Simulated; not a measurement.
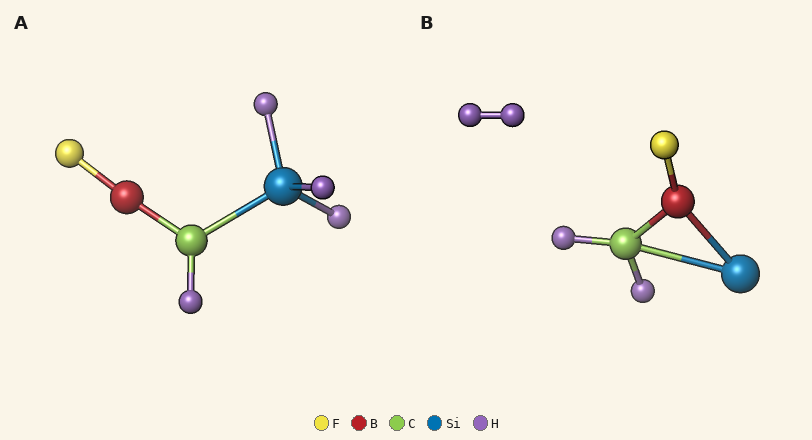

2 stationary structures of one formula. Geometries: PBE0-D4/def2-TZVP. Electronic energies: r2SCAN-D4/def2-TZVPP, without zero-point energy. No frequency run is at hand to confirm each as a minimum. Each is one conformer, not always the lowest.

Which is lowest in energy, and by how much?

Answer. A is lowest (Cs); B lies 207.5 kJ/mol above it.

Give E(B) − E(A) in kJ/mol at these levels too: RHF-CCSD(T) (frozen core)/def2-TZVPP; PBE0-D4/def2-TZVP; PBE-D4/def2-TZVPP; B3LYP-D4/def2-TZVPP; r2SCAN-D4/def2-TZVPP; PBE0-D4/def2-TZVPP; ωB97M-V/def2-TZVPP.

```
                               level  E(B) − E(A) (kJ/mol)
RHF-CCSD(T) (frozen core)/def2-TZVPP                +200.5
                   PBE0-D4/def2-TZVP                +200.3
                   PBE-D4/def2-TZVPP                +177.9
                 B3LYP-D4/def2-TZVPP                +205.8
                r2SCAN-D4/def2-TZVPP                +207.5
                  PBE0-D4/def2-TZVPP                +199.6
                  ωB97M-V/def2-TZVPP                +201.0
```

Timing: 14 timed runs behind this (inputs of 8 atoms) took 1.9 to 68 s of wall time each (median 4.1 s), on 2 threads of Arm Neoverse V1. Of these: PBE-D4/def2-TZVPP (2 runs), 1.9 to 2 s each; PBE0-D4/def2-TZVP, 68 s. The times give a sense of scale, and aren't a controlled comparison. The hosts were shared, and the program was a development build.
